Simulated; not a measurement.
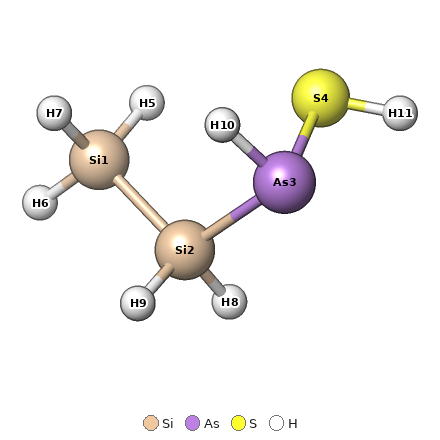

The system is AsH7SSi2, SMILES [SiH3][SiH2][AsH]S; the picture shows the reference structure. The first coordinate is: dihedral Si2–As3–S4–H11; the second: dihedral Si1–Si2–As3–S4. Nothing is relaxed (all other coordinates rigid). The grid has 9 × 9 points. All energies are given in kJ/mol relative to the relaxed molecule at the same level. Energies and slopes of some neighbouring points disagree (a jump in structure or state, or too coarse a mesh). Level of theory: RKS PBE-D4/def2-SVP.

Its coordinates:

```yaml
atoms:
  - { symbol: Si, position_ang: [-0.8891, 1.5661, -0.1309] }
  - { symbol: Si, position_ang: [0.0800, -0.0791, 1.2387] }
  - { symbol: As, position_ang: [1.5876, -1.4916, 0.0119] }
  - { symbol: S, position_ang: [0.0921, -1.8914, -1.6806] }
  - { symbol: H, position_ang: [-1.5767, 0.9218, -1.3022] }
  - { symbol: H, position_ang: [-1.8895, 2.3958, 0.6308] }
  - { symbol: H, position_ang: [0.2045, 2.4694, -0.6378] }
  - { symbol: H, position_ang: [-0.9563, -0.9895, 1.8423] }
  - { symbol: H, position_ang: [0.8569, 0.5665, 2.3613] }
  - { symbol: H, position_ang: [2.2633, -0.2862, -0.6784] }
  - { symbol: H, position_ang: [0.2927, -3.2388, -1.6345] }
```

Range: dihedral Si2–As3–S4–H11 from −180 to 140°; dihedral Si1–Si2–As3–S4 from −180 to 140°.

Question: Predict the map.

Answer: The lowest grid point is at dihedral Si2–As3–S4–H11 = −140°, dihedral Si1–Si2–As3–S4 = −60°, 1.3 kJ/mol from the relaxed molecule at the same level. Some other grid points that lie below all their computed neighbours, which need not make them true minima: dihedral Si2–As3–S4–H11 = −140°, dihedral Si1–Si2–As3–S4 = 60° (1.4 kJ/mol higher); dihedral Si2–As3–S4–H11 = −140°, dihedral Si1–Si2–As3–S4 = −180° (5.4 kJ/mol higher); dihedral Si2–As3–S4–H11 = 60°, dihedral Si1–Si2–As3–S4 = −60° (5.4 kJ/mol higher). The highest grid point, dihedral Si2–As3–S4–H11 = −20°, dihedral Si1–Si2–As3–S4 = 20°, lies 36.4 kJ/mol above the lowest.

```tsv
dihedral Si1–Si2–As3–S4 ↓, dihedral Si2–As3–S4–H11 →	−180	−140	−100	−60	−20	20	60	100	140
140	16.6	14.0	17.2	22.8	27.3	22.5	20.4	27.3	24.2
100	12.5	7.8	12.4	19.5	23.8	16.8	15.4	24.1	22.5
60	7.9	2.7	4.7	12.5	17.7	10.2	8.1	15.8	15.4
20	10.6	5.1	8.4	18.3	37.7	21.8	12.2	19.7	19.6
−20	7.0	4.8	6.8	11.9	24.3	29.6	13.2	16.9	14.1
−60	5.7	1.3	2.0	7.2	12.8	9.9	6.7	11.4	11.2
−100	12.0	10.0	12.3	17.1	21.8	18.3	16.1	21.8	18.5
−140	11.2	7.0	10.7	17.2	21.9	15.9	14.4	22.1	20.3
−180	11.8	6.7	7.3	13.2	19.2	13.7	10.8	17.4	17.8
```

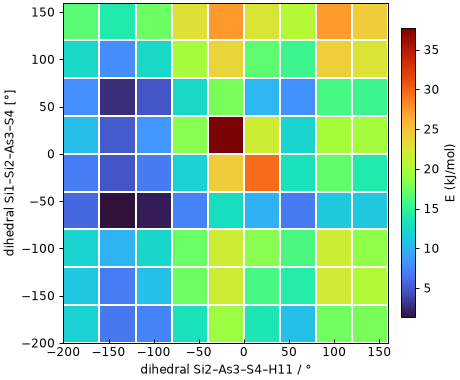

In the figure: one coloured cell a grid point.

Each point was launched as `dft run input.yaml --threads 1 --pin off --max-ram 2560MiB --backend cpu --events-out ev --progress --plain --runs-dir out`. The whole map (81 points run) took 11 min on 1 thread of Intel(R) Xeon(R) Platinum 8488C (Sapphire Rapids), with other jobs on the host.
